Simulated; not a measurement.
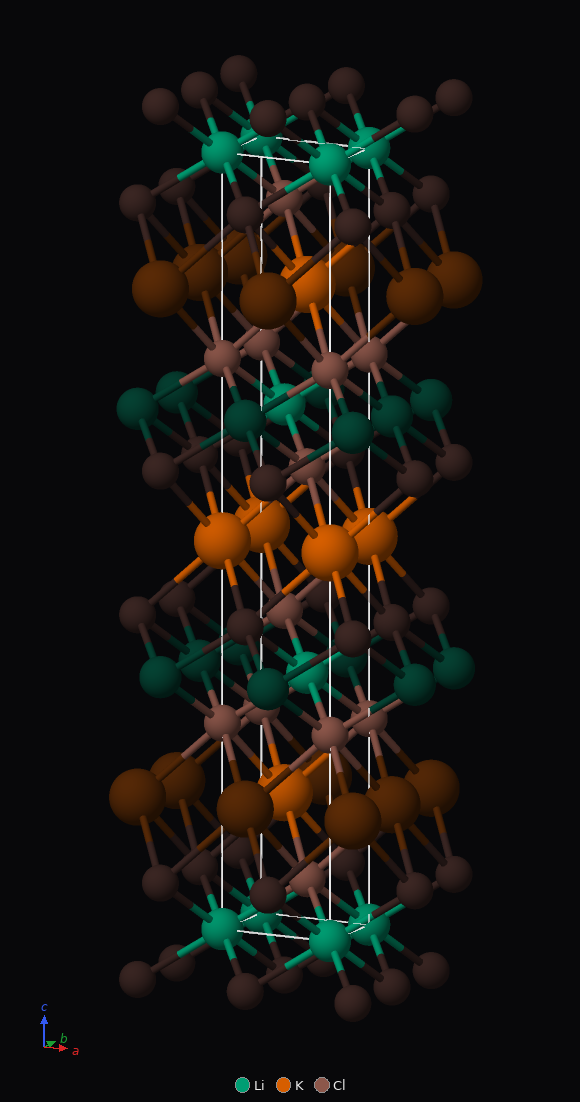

Drawn in the ball-and-stick manner and seen slightly off an axis. The frame is the conventional unit cell; atoms at its boundary are shown with their periodic copies. Bonds that leave the box are completed with the atoms at their other ends, in fainter colours.

KLiCl₂, α-NaFeO₂ type, space group R-3m (No. 166), a = 3.978 Å, b = 3.978 Å, c = 20.454 Å, α = 90.00°, β = 90.00°, γ = 120.00°. Starting structure: a structure type filled with these elements by a generator (whether the compound takes this form wasn't checked). Earlier steps of the study may have refined or changed the cell and positions. It was run through an electronic-structure code as a DFT input.

This one geometry was computed with an electronic-structure code (DFT, plane waves, PAW) at four levels of theory: r2SCAN, PBE, HSE06 and PBE0. It was relaxed beforehand with r2SCAN.

### How does the band gap change with the level of theory?

PBE: a gap of 5.32 eV, direct; r2SCAN: a gap of 5.99 eV, direct; HSE06: a gap of 6.64 eV, direct; PBE0: a gap of 7.37 eV, direct.

### Collect the results in a table.

| level | cutoff (eV) | k-mesh of the run's cell | gap (eV) | pressure (GPa) |
| --- | --- | --- | --- | --- |
| r2SCAN | 500 | 8×8×8 | 5.99 | 0.0 |
| PBE | 420 | 8×8×8 | 5.32 | 0.8 |
| HSE06 | 420 | 6×6×6 | 6.64 | 0.3 |
| PBE0 | 420 | 6×6×6 | 7.37 | 0.3 |

Gaps are taken on the k-mesh, the band path or extra points of each run.

Wall-clock times with 4 atoms in the input: PBE band structure, 8.1 s; r2SCAN single point, 22 s; PBE0 single point, 6.5 min; HSE06 single point, 6.7 min. They ran on 2 threads of Arm Neoverse N1. Launch command: `dft run input.yaml --threads 2 --pin off --max-ram 2211MiB --backend cpu --events-out ev --progress --plain --runs-dir out`. The times give a sense of scale, and aren't a controlled comparison. The hosts were shared with other jobs. The program was a development build.
